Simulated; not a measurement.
# Simulated STM of Cr(100)-p(2x2)-C, hollow site

Wanted: filled- and empty-state images of Cr(100)-p(2x2)-C, hollow site.

Program: an electronic-structure code. Level of theory: plane-wave DFT, PBE-D3(BJ), built-in PAW, in the first sound run; inputs show where later runs differ. Results are calculated unless marked as measured.

## (1) Starting point

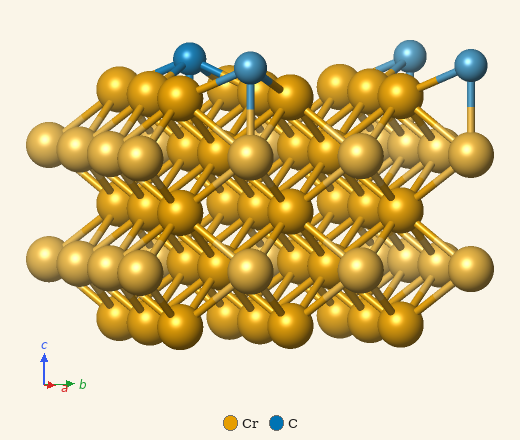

The cell as given, from the side, with the c axis up (chromium orange, carbon blue). Some periodic images of atoms are drawn too.

The cell holds 21 atoms: 20 Cr and 1 C. Cell: a = 5.760 Å, b = 5.760 Å, c = 23.573 Å, α = 90.0°, β = 90.0°, γ = 90.0°. Vacuum lies along c.

## (2) Relaxing the slab

The structure is relaxed first, because levels and dipoles at a surface follow the positions of the outer atoms.

input.yaml reads:

```yaml
crystal:
  lattice:
    - [5.76, 0.0, 0.0]
    - [0.0, 5.76, 0.0]
    - [0.0, 0.0, 23.5725269226]
  atoms:
    - { symbol: Cr, position: [0.0, 0.0, 0.3605892583], spin: 2.0 }
    - { symbol: Cr, position: [0.0, 0.5, 0.3605892583], spin: 2.0 }
    - { symbol: Cr, position: [0.5, 0.0, 0.3605892583], spin: 2.0 }
    - { symbol: Cr, position: [0.5, 0.5, 0.3605892583], spin: 2.0 }
    - { symbol: Cr, position: [0.25, 0.25, 0.4216773209], spin: -2.0 }
    - { symbol: Cr, position: [0.25, 0.75, 0.4216773209], spin: -2.0 }
    - { symbol: Cr, position: [0.75, 0.25, 0.4216773209], spin: -2.0 }
    - { symbol: Cr, position: [0.75, 0.75, 0.4216773209], spin: -2.0 }
    - { symbol: Cr, position: [0.0, 0.0, 0.4827653835], spin: 2.0 }
    - { symbol: Cr, position: [0.0, 0.5, 0.4827653835], spin: 2.0 }
    - { symbol: Cr, position: [0.5, 0.0, 0.4827653835], spin: 2.0 }
    - { symbol: Cr, position: [0.5, 0.5, 0.4827653835], spin: 2.0 }
    - { symbol: Cr, position: [0.25, 0.25, 0.5438534461], spin: -2.0 }
    - { symbol: Cr, position: [0.25, 0.75, 0.5438534461], spin: -2.0 }
    - { symbol: Cr, position: [0.75, 0.25, 0.5438534461], spin: -2.0 }
    - { symbol: Cr, position: [0.75, 0.75, 0.5438534461], spin: -2.0 }
    - { symbol: Cr, position: [0.0, 0.0, 0.6049415087], spin: 2.0 }
    - { symbol: Cr, position: [0.0, 0.5, 0.6049415087], spin: 2.0 }
    - { symbol: Cr, position: [0.5, 0.0, 0.6049415087], spin: 2.0 }
    - { symbol: Cr, position: [0.5, 0.5, 0.6049415087], spin: 2.0 }
    - { symbol: C, position: [0.25, 0.25, 0.6394107417] }
magnetization:
  spin_polarized: true
kpoints:
  mp_grid: { grid: [5, 5, 1] }
hamiltonian:
  xc: pbe
  dispersion: d3bj
scf:
  occupations: { method: fermi_dirac, width: 0.1 }
  convergence: { dr2_threshold: 1.0e-08 }
efield:
  axis: 3
  dipole_correction: true
  ramp_position: 0.97
  ramp_width: 0.06
relax:
  f_tol: 0.015
  max_steps: 90
  constraints: [{ sites: [0, 1, 2, 3, 4, 5, 6, 7] }]
output:
  write_potential: true
  write_density: true
  volumetric_format: npy
```

Command:

```sh
dft run input.yaml --threads 4 --pin off --max-ram 12288MiB --backend cpu --events-out ev --progress --plain --runs-dir out
```

Numbers of over 12 decimals in the logs are rounded to 6 here.

The log of the run:

```text
Engine: dft, aarch64-unknown-linux-gnu
Pseudopotentials: kind: paw
Pseudopotential: Cr, paw, valence charge 14, recommended cutoff 420 eV (normal), Cr.paw
Pseudopotential: C, paw, valence charge 4, recommended cutoff 420 eV (normal), C.paw
Functional definition: PBE
  parameter kappa = 0.804
  parameter beta = 0.066725
  exchange = pbe_x(kappa = kappa, mu = beta*pi^2/3)
  correlation = pbe_c(beta = beta)
Crystal: 21 atoms, lattice volume = 782.080 Å³
Basis set: ecut = 420 eV, 15363 PW (Γ), exchange–correlation on 80×80×320 points (8 copies of the dense FFT grid, shifted against one another)
Bands: 195, of which v1, the nominal top of the filled ones, is band 142 counted from 1 (141 counted from 0)
Symmetry: 8 space group operations
k-points: 6 of 25
Non-local potential: Cr, projectors of the file, l = 0: 3, l = 1: 2, l = 2: 3, l = 3: 1
Non-local potential: C, projectors of the file, l = 0: 2, l = 1: 2, l = 2: 1
PAW form: soft (Blöchl's): semilocal exchange-correlation on the pseudo side does not see the compensation charge
PAW one-centre angular grid: Cr, 590 points (default); XC on 64 Gauss nodes
PAW one-centre angular grid: C, 110 points (default); XC on 64 Gauss nodes
Initial density: superposition of atomic densities (neutral atoms: chi_scale 0, normalization atom)
Starting moments: Σ|m| = 40 μB on 20 of 21 sites
Initial wavefunctions: pseudopotential atomic-orbital guess
Functional: x = pbe(κ = 0.804, μ = 0.219515), c = pbe(β = 0.066725)
SCF iter   1: F=—  HF=-67839.182319 eV  |F-HF|=—  |Δ(HF+E_count)|=         —  Δρ=6.46e-2 (↑6.00e-2 ↓6.46e-2)  dr2=1.42e2  dr2_m=1.94e0  M=9.461 μB ∫|m|=31.149 μB  β_m=1.00  ethr=3.10e-3  p=-0.000 e·Å  D=-1.27e-7 V/Å  ΔV_dip=0.00 eV  dr2_dipole=5.01e0  V_vac-E_F(+/−)=6.40/6.40 eV  ⟨swp⟩=8.9  Hψ=11305  notcnv=0
Mixer restart at iter 1: flushing history
efield: sawtooth ramp at fractional position 0.9700 (set: `efield.ramp_position`, or a place that a band, a saddle search or an elastic batch's reference lends), width 0.0600; the density the first Hamiltonian is built on has a dipole p = -0.000 e·Å; the dipole correction subtracts the counter field D = -1.27e-7 V/Å, which shifts the + side's vacuum level by +0.00 eV against the − side's; the planar-averaged density in the ramp window peaks in size at 1.1e-6 e/Å³
preconditioner: auto → LDOS  [metal: Δε(μ)=0.018 eV  Ē_g=4.938 eV  σ=0.100 eV  W_gap=0.05  n_scr=148 (ndim 8)  ℏωp=14.8 eV  f_vac=0.595  D(μ)=13.56/eV (n_scr^D=84)]
spin=Collinear: LDOS preconditioning applied to the charge; magnetization (m = ρ↑ − ρ↓) channel mixes plain (no charge-response kernel on spin).
SCF iter   2: F=—  HF=-67802.172705 eV  |F-HF|=—  |Δ(HF+E_count)|=    3.70e1  Δρ=2.46e-2 (↑1.78e-2 ↓2.46e-2)  dr2=1.82e1  dr2_m=6.74e-1  M=10.231 μB ∫|m|=33.878 μB  β_m=0.35  ethr=3.10e-3  p=-0.110 e·Å  D=-2.53e-2 V/Å  ΔV_dip=0.60 eV  dr2_dipole=9.16e-1  V_vac-E_F(+/−)=5.68/5.08 eV  ⟨swp⟩=3.3  Hψ=6204  notcnv=0  defer=37
density mixer auto → msr1: a metal under ldos (density of states about μ 2.24 of a free-electron gas's, 148 screened modes)
SCF iter   3: F=—  HF=-67798.971651 eV  |F-HF|=—  |Δ(HF+E_count)|=    3.20e0  Δρ=1.48e-2 (↑1.27e-2 ↓1.48e-2)  dr2=1.33e0  dr2_m=9.30e-1  M=10.798 μB ∫|m|=34.822 μB  β_m=0.59  ethr=3.10e-3  p=-0.153 e·Å  D=-3.55e-2 V/Å  ΔV_dip=0.84 eV  dr2_dipole=3.32e-4  V_vac-E_F(+/−)=5.14/4.30 eV  ⟨swp⟩=3.3  Hψ=4107  notcnv=0  defer=7
SCF iter   4: F=—  HF=-67799.450966 eV  |F-HF|=—  |Δ(HF+E_count)|=   4.79e-1  Δρ=6.15e-3 (↑5.74e-3 ↓6.15e-3)  dr2=1.01e-1  dr2_m=2.25e-1  M=11.751 μB ∫|m|=35.615 μB  β_m=0.79  ethr=4.69e-4  p=-0.131 e·Å  D=-3.03e-2 V/Å  ΔV_dip=0.72 eV  dr2_dipole=1.59e-3  V_vac-E_F(+/−)=4.66/3.94 eV  ⟨swp⟩=3.3  Hψ=4145  notcnv=0  defer=7
SCF iter   5: F=—  HF=-67800.409700 eV  |F-HF|=—  |Δ(HF+E_count)|=         —  Δρ=1.64e-2 (↑1.64e-2 ↓1.31e-2)  dr2=1.62e-1  dr2_m=1.54e0  M=13.790 μB ∫|m|=39.572 μB  β_m=1.00  ethr=3.56e-5  p=-0.132 e·Å  D=-3.06e-2 V/Å  ΔV_dip=0.72 eV  dr2_dipole=7.97e-4  V_vac-E_F(+/−)=4.57/3.85 eV  ⟨swp⟩=3.2  Hψ=5617  notcnv=0  defer=5  κ⁻¹=1.5e-3(r=3)
SCF iter   6: F=—  HF=-67800.130325 eV  |F-HF|=—  |Δ(HF+E_count)|=   2.79e-1  Δρ=4.55e-3 (↑4.55e-3 ↓3.77e-3)  dr2=3.04e-1  dr2_m=4.53e-2  M=13.816 μB ∫|m|=40.244 μB  β_m=0.79  ethr=1.76e-5  p=-0.138 e·Å  D=-3.20e-2 V/Å  ΔV_dip=0.75 eV  dr2_dipole=8.52e-5  V_vac-E_F(+/−)=4.55/3.80 eV  ⟨swp⟩=3.2  Hψ=5849  notcnv=0  defer=7
SCF iter   7: F=—  HF=-67800.069692 eV  |F-HF|=—  |Δ(HF+E_count)|=   6.06e-2  Δρ=2.91e-3 (↑2.91e-3 ↓1.19e-3)  dr2=8.46e-2  dr2_m=2.10e-2  M=13.866 μB ∫|m|=40.097 μB  β_m=0.61  ethr=1.76e-5  p=-0.127 e·Å  D=-2.93e-2 V/Å  ΔV_dip=0.69 eV  dr2_dipole=1.23e-2  V_vac-E_F(+/−)=4.50/3.81 eV  ⟨swp⟩=3.1  Hψ=5354  notcnv=0  defer=14
SCF iter   8: F=—  HF=-67800.048428 eV  |F-HF|=—  |Δ(HF+E_count)|=   2.13e-2  Δρ=5.05e-4 (↑3.49e-4 ↓5.05e-4)  dr2=6.54e-3  dr2_m=9.99e-4  M=13.849 μB ∫|m|=40.039 μB  β_m=0.67  ethr=1.76e-5  p=-0.134 e·Å  D=-3.10e-2 V/Å  ΔV_dip=0.73 eV  dr2_dipole=2.40e-3  V_vac-E_F(+/−)=4.50/3.77 eV  ⟨swp⟩=2.1  Hψ=4503  notcnv=0  defer=14
SCF iter   9: F=—  HF=-67800.048697 eV  |F-HF|=—  |Δ(HF+E_count)|=   2.69e-4  Δρ=3.86e-4 (↑3.86e-4 ↓3.08e-4)  dr2=1.45e-3  dr2_m=7.21e-4  M=13.866 μB ∫|m|=40.078 μB  β_m=0.73  ethr=2.30e-6  p=-0.138 e·Å  D=-3.19e-2 V/Å  ΔV_dip=0.75 eV  dr2_dipole=4.25e-4  V_vac-E_F(+/−)=4.49/3.74 eV  ⟨swp⟩=2.1  Hψ=3159  notcnv=0  defer=14
SCF iter  10: F=—  HF=-67800.048961 eV  |F-HF|=—  |Δ(HF+E_count)|=   2.64e-4  Δρ=2.56e-4 (↑2.56e-4 ↓1.61e-4)  dr2=3.76e-4  dr2_m=2.44e-4  M=13.883 μB ∫|m|=40.119 μB  β_m=0.69  ethr=5.10e-7  p=-0.142 e·Å  D=-3.29e-2 V/Å  ΔV_dip=0.78 eV  dr2_dipole=2.20e-7  V_vac-E_F(+/−)=4.49/3.72 eV  ⟨swp⟩=3.5  Hψ=4752  notcnv=0  defer=14
SCF iter  11: F=—  HF=-67800.048909 eV  |F-HF|=—  |Δ(HF+E_count)|=   5.16e-5  Δρ=1.13e-4 (↑9.48e-5 ↓1.13e-4)  dr2=1.99e-4  dr2_m=4.99e-5  M=13.893 μB ∫|m|=40.153 μB  β_m=0.63  ethr=1.32e-7  p=-0.145 e·Å  D=-3.35e-2 V/Å  ΔV_dip=0.79 eV  dr2_dipole=4.09e-5  V_vac-E_F(+/−)=4.49/3.70 eV  ⟨swp⟩=2.5  Hψ=4064  notcnv=0  defer=14
SCF iter  12: F=—  HF=-67800.048892 eV  |F-HF|=—  |Δ(HF+E_count)|=   1.67e-5  Δρ=3.80e-5 (↑1.79e-5 ↓3.80e-5)  dr2=1.57e-5  dr2_m=2.98e-6  M=13.888 μB ∫|m|=40.139 μB  β_m=0.64  ethr=7.00e-8  p=-0.144 e·Å  D=-3.32e-2 V/Å  ΔV_dip=0.78 eV  dr2_dipole=3.52e-7  V_vac-E_F(+/−)=4.49/3.71 eV  ⟨swp⟩=2.0  Hψ=3149  notcnv=0  defer=14
[...]
SCF iter   7: F=—  HF=-67800.735388 eV  |F-HF|=—  |Δ(HF+E_count)|=   8.85e-8  Δρ=3.32e-6 (↑2.70e-6 ↓3.32e-6)  dr2=1.35e-7  dr2_m=3.39e-8  M=13.688 μB ∫|m|=38.066 μB  β_m=0.71  ethr=2.67e-11  p=-0.089 e·Å  D=-2.05e-2 V/Å  ΔV_dip=0.48 eV  dr2_dipole=4.19e-9  V_vac-E_F(+/−)=4.18/3.70 eV  ⟨swp⟩=3.1  Hψ=4742  notcnv=0  defer=20
SCF iter   8: F=—  HF=-67800.735388 eV  |F-HF|=—  |Δ(HF+E_count)|=   2.15e-8  Δρ=4.96e-7 (↑4.67e-7 ↓4.96e-7)  dr2=6.63e-9  dr2_m=2.16e-10  M=13.688 μB ∫|m|=38.066 μB  β_m=0.65  ethr=2.67e-11  p=-0.089 e·Å  D=-2.05e-2 V/Å  ΔV_dip=0.48 eV  dr2_dipole=1.50e-10  V_vac-E_F(+/−)=4.18/3.70 eV  ⟨swp⟩=2.2  Hψ=4487  notcnv=0  defer=20
SCF iter   9: F=—  HF=-67800.735388 eV  |F-HF|=—  |Δ(HF+E_count)|=   7.16e-9  Δρ=5.41e-7 (↑5.41e-7 ↓3.65e-7)  dr2=1.53e-8  dr2_m=8.92e-11  M=13.688 μB ∫|m|=38.066 μB  β_m=0.65  ethr=2.34e-12  p=-0.089 e·Å  D=-2.05e-2 V/Å  ΔV_dip=0.48 eV  dr2_dipole=1.55e-9  V_vac-E_F(+/−)=4.18/3.70 eV  ⟨swp⟩=3.0  Hψ=5058  notcnv=0  defer=20
SCF iter  10: F=-67800.735388 eV  HF=-67800.735388 eV  |F-HF|=2.44e-9  |Δ(HF+E_count)|=  2.91e-11  Δρ=2.00e-7 (↑2.00e-7 ↓1.68e-7)  dr2=2.44e-9  dr2_m=1.03e-11  M=13.688 μB ∫|m|=38.066 μB  ethr=2.34e-12  p=-0.089 e·Å  D=-2.05e-2 V/Å  ΔV_dip=0.48 eV  dr2_dipole=2.06e-10  V_vac-E_F(+/−)=4.18/3.70 eV  ⟨swp⟩=5.9  Hψ=10770  notcnv=0
SCF 5 converged in 10 iterations: F = -67800.735388 eV  dr2 = 2.44e-9
relax step   5: F+E_penalty+E_count = -67800.73538834 eV  Δ(F+E_penalty+E_count) = -1.412e-4 eV  max|allowed force component| = 4.758e-3 eV/Å  Δτ_max = 0.0025 Å  (10 SCF iters, accepted)
NSCF: frozen V_eff on 6 k-points
the band table was solved once a step of the walk had ended and its energy, with any forces and stress, was formed, with the checks that follow a solve (8572 applications of the Hamiltonian). They found nothing against the state; the energy, forces and stress were not computed again (output.eigenvalues in the input reference)
WARN: The output density's exchange-correlation potential varies sharply where the density is thin. Do not read a vacuum level from v_tot or v_xc, or from such a field of the output density. On a cell that repeats whose density bears no net charge and no dipole along the vacuum's axis use v_es (v_loc + v_h of the components); under efield.dipole_correction with no amplitude use v_es + v_field, which holds any externa [...]
SCF converged after 10 iterations
Magnetization: 13.6880 μB (148.8440 up, 135.1560 down)
Absolute magnetization: 38.0661 μB (∫|ρ↑−ρ↓|, with the PAW one-centre terms)
Spin contamination: 6.3761 ħ² per cell (⟨S²⟩ above its minimum at these occupations)
Per-site moments (μB) at R_I (Å): [(2.590026, 1.028838), (2.590026, 1.028838), (2.590026, 1.028838), (2.590026, 1.028838), (-1.495887, 1.028838), (-1.472431, 1.024820), (-1.472431, 1.024820), (-1.457987, 1.019767), (1.137108, 1.004099), (1.137108, 1.004099), (1.137108, 1.004099), (1.137108, 1.004099), (-0.983927, 0.848557), (-1.328643, 1.010337), (-1.328643, 1.010337), (-1.330489, 1.030648), (1.723057, 0.838226), (1.723057, 0.838226), (1.723057, 0.838226), (1.723057, 0.838226), (-0.181102, 0.838226)]
Free energy (F): -67800.735388 eV
Harris-Foulkes:  -67800.735388 eV  (|F-HF|=2.44e-9)
Internal energy: -67800.260343 eV  (E = F + TS)
E sigma→0 (E₀):  -67800.497866 eV
Entropy (-TS):   -0.475045 eV (-22.621 meV/atom)
Fermi energy:    3.213058 eV
Dipole field:    D = -0.020476 V/Å  (p = -0.088496 e·Å, saw-weighted, corrected)
Work function:   Φ+ = 4.1841 eV   Φ− = 3.7014 eV
Levels:          The Fermi level and band energies are counted from a zero that moves with the ramp; work functions are not
--- Per-component energies (eV) ---
  E_band       = -7373.740052
  E_kinetic    = 6932.694946
  E_local      = -444314.088341  (includes V_loc(G=0)·N_el)
  E_nonlocal   = 1635.280368
  E_hartree    = 218406.365516
  E_xc         = -2829.914208
  E_vxc        = -3606.617486  (∫ρ·V_xc dr)
  E_paw        = -24023.457782  (= ΣΔE_a)
  E_vpaw       = -4831.524317  (= ΣTr[D̂ρ^β])
  E_aug_tail   = 0.007424  (compensation charges beyond the density's cutoff)
  E_efield     = 0.000906  (sawtooth field / dipole correction)
  E_vefield    = -2.214505  (∫n·V_field dr)
  E_ewald      = 176399.627457
  E_disp       = -6.776629  (pairwise vdW)
  E_smearing   = -0.475045  (= −TS)
  E_closure    = -0.000000  (closes the sum)
  Σ components = -67800.735388   (vs F -67800.735388, Δ=0.00e0)
--- Forces (eV/Å), atoms counted from 1 ---
  atom   1  Cr     0.01436226     0.01436226     0.53153334
  atom   2  Cr     0.01436226    -0.01436226     0.53153334
  atom   3  Cr    -0.01436226     0.01436226     0.53153334
  atom   4  Cr    -0.01436226    -0.01436226     0.53153334
  atom   5  Cr     0.00000000     0.00000000    -0.83502281
  atom   6  Cr     0.00000000     0.00000000    -0.37339471
  atom   7  Cr     0.00000000     0.00000000    -0.37339471
  atom   8  Cr    -0.00000000     0.00000000    -0.54140921
  atom   9  Cr    -0.00053081    -0.00053081     0.00031031
  atom  10  Cr    -0.00053081     0.00053081     0.00031031
  atom  11  Cr     0.00053081    -0.00053081     0.00031031
  atom  12  Cr     0.00053081     0.00053081     0.00031031
  atom  13  Cr     0.00000000     0.00000000    -0.00219289
  atom  14  Cr     0.00000000     0.00000000    -0.00027061
  atom  15  Cr     0.00000000     0.00000000    -0.00027061
  atom  16  Cr     0.00000000     0.00000000     0.00370284
  atom  17  Cr     0.00035380     0.00035380    -0.00009762
  atom  18  Cr     0.00035380    -0.00035380    -0.00009762
  atom  19  Cr    -0.00035380     0.00035380    -0.00009762
  atom  20  Cr    -0.00035380    -0.00035380    -0.00009762
  atom  21  C      0.00000000     0.00000000    -0.00475818
  max |Σ_I F_I| component: 2.68e-5 eV/Å
--- Band table (eV; the first three rows and the last of 12) ---
  k-point 0 ↑: bands = [... 138 lower, 2.4758, 2.8651, 2.8689, 3.0092, 3.0589, 3.0641, 3.0916, 3.1162, ... 49 higher]
  k-point 1 ↑: bands = [... 138 lower, 2.6194, 2.6826, 2.7265, 2.8409, 2.8536, 2.9554, 3.0086, 3.0953, ... 49 higher]
  k-point 2 ↑: bands = [... 138 lower, 2.3857, 2.4914, 2.5396, 2.6196, 2.6237, 2.7545, 2.9237, 2.9720, ... 49 higher]
  k-point 5 ↓: bands = [... 138 lower, 4.0000, 4.0033, 4.0849, 4.1386, 4.1445, 4.1604, 4.1845, 4.2106, ... 49 higher]
--- Relaxed structure (5 steps of the walk, 5 accepted, 0 SCFs on fresh bases) ---
  F+E_penalty+E_count = -67800.73538834 eV   max|allowed force component| = 4.758e-3 eV/Å
  atoms:
    - { symbol: Cr, position: [0.0, 0.0, 0.360589] }
    - { symbol: Cr, position: [0.0, 0.5, 0.360589] }
    - { symbol: Cr, position: [0.5, 0.0, 0.360589] }
    - { symbol: Cr, position: [0.5, 0.5, 0.360589] }
    - { symbol: Cr, position: [0.25, 0.25, 0.4216773209] }
    - { symbol: Cr, position: [0.25, 0.750000, 0.4216773209] }
    - { symbol: Cr, position: [0.750000, 0.25, 0.4216773209] }
    - { symbol: Cr, position: [0.750000, 0.750000, 0.4216773209] }
    - { symbol: Cr, position: [-0.00183005, -0.00183005, 0.482043] }
    - { symbol: Cr, position: [-0.00183005, 0.501830, 0.482043] }
    - { symbol: Cr, position: [0.501830, -0.00183005, 0.482043] }
    - { symbol: Cr, position: [0.501830, 0.501830, 0.482043] }
    - { symbol: Cr, position: [0.25, 0.25, 0.537633] }
    - { symbol: Cr, position: [0.25, 0.750000, 0.544428] }
    - { symbol: Cr, position: [0.750000, 0.25, 0.544428] }
    - { symbol: Cr, position: [0.750000, 0.750000, 0.544333] }
    - { symbol: Cr, position: [0.00945171, 0.00945171, 0.602065] }
    - { symbol: Cr, position: [0.00945171, 0.490548, 0.602065] }
    - { symbol: Cr, position: [0.490548, 0.00945171, 0.602065] }
    - { symbol: Cr, position: [0.490548, 0.490548, 0.602065] }
    - { symbol: C, position: [0.25, 0.25, 0.624900] }
```

Elapsed: 9 min, on 4 threads of Arm Neoverse V1, shared host; peak memory 3.5 GiB; 34 min of CPU time.

The steps of the relaxation:

```tsv
step	energy less that of the first step (eV)	largest force component (eV/Å)
1	0.0000	2.6987
2	-0.5697	1.2996
3	-0.6837	0.2652
4	-0.6864	0.0254
5	-0.6865	0.0048
```

Forces are held to the 8 operations that the run works with; a distortion that breaks them can't arise in this run.

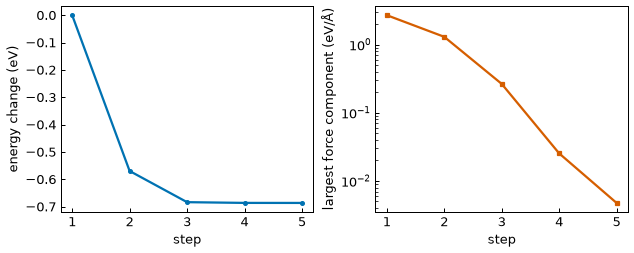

Energy and largest force along the relaxation.

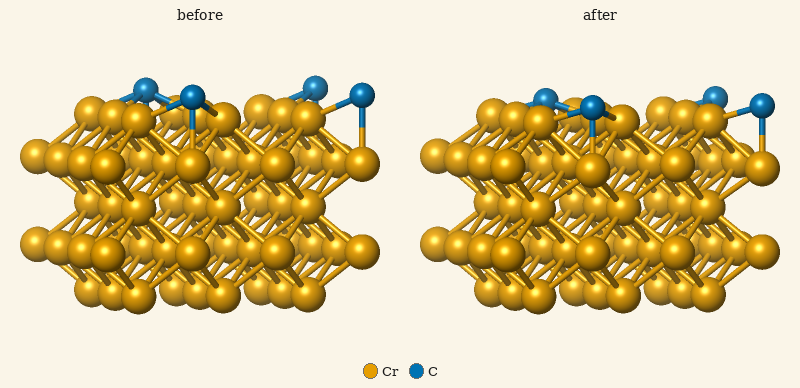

The structure before and after the relaxation, drawn at the same scale.

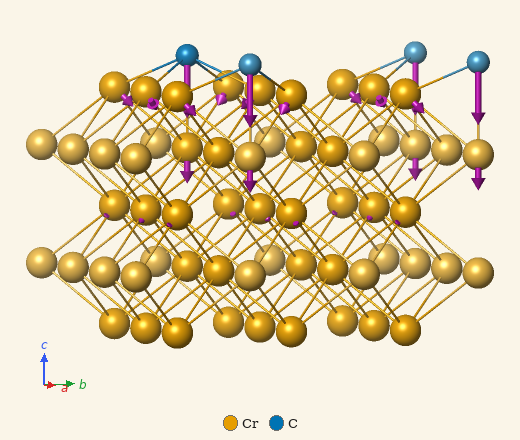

Displacements in the relaxation, exaggerated; the longest in the cell stands for 0.34 Å. Some periodic images of atoms are drawn too.

The atoms that moved most (Å):

```tsv
atom	dx	dy	dz	length
C21	0.000	0.000	-0.342	0.342
Cr13	0.000	0.000	-0.147	0.147
Cr17	0.054	0.054	-0.068	0.103
Cr19	-0.054	0.054	-0.068	0.103
Cr18	0.054	-0.054	-0.068	0.103
Cr20	-0.054	-0.054	-0.068	0.103
Cr12	0.011	0.011	-0.017	0.023
Cr10	-0.011	0.011	-0.017	0.023
```

This step gave:

```yaml
energy_at_zero_smearing: -67800.4979 eV
total_moment: 13.69 μB
work_function_upper_face: 4.184 eV
work_function_lower_face: 3.701 eV
dipole_along_the_normal: -0.08850 e·Å
step_between_the_vacuum_levels: 0.4826 eV
```

Site moment by atom:

```tsv
atom	site moment (μB)
Cr1	2.59
Cr2	2.59
Cr3	2.59
Cr4	2.59
Cr5	-1.50
Cr6	-1.47
Cr7	-1.47
Cr8	-1.46
Cr9	1.14
Cr10	1.14
Cr11	1.14
Cr12	1.14
Cr13	-0.98
Cr14	-1.33
Cr15	-1.33
Cr16	-1.33
Cr17	1.72
Cr18	1.72
Cr19	1.72
Cr20	1.72
C21	-0.18
```

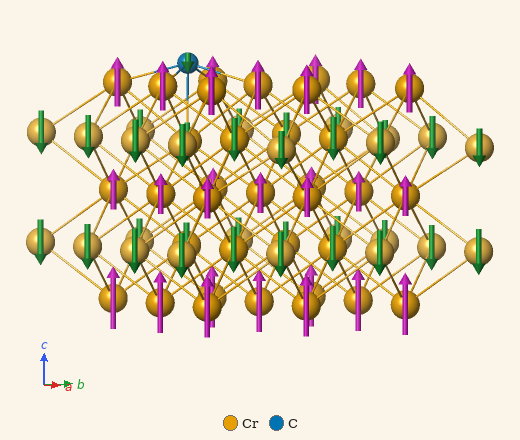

Site moment as arrows, the longest 2.59 μB. Up and down stand for the sign. Arrows give size and sign along the axis of quantisation, drawn up and down the page. Each arrow also spans its atom, so small moments look longer than they are. The two directions have two colours. Some periodic images of atoms are drawn too.

The relaxation took 5 steps and lowered the energy by 0.69 eV; the largest force on the free atoms ends at 0.0048 eV/Å.

The work function of the upper face is 4.18 eV.

(Part 1 of 3 ends here.)

[Logs are printed without paths, hosts, clocks, repeated set-up lines and the standing remarks that a program may print on its own settings, such as how far it seeks lower states.]

[Hosts, paths, dates, database ids (printed as entryN), source tags and the programs' standing remarks are cut or masked in the printed files.]
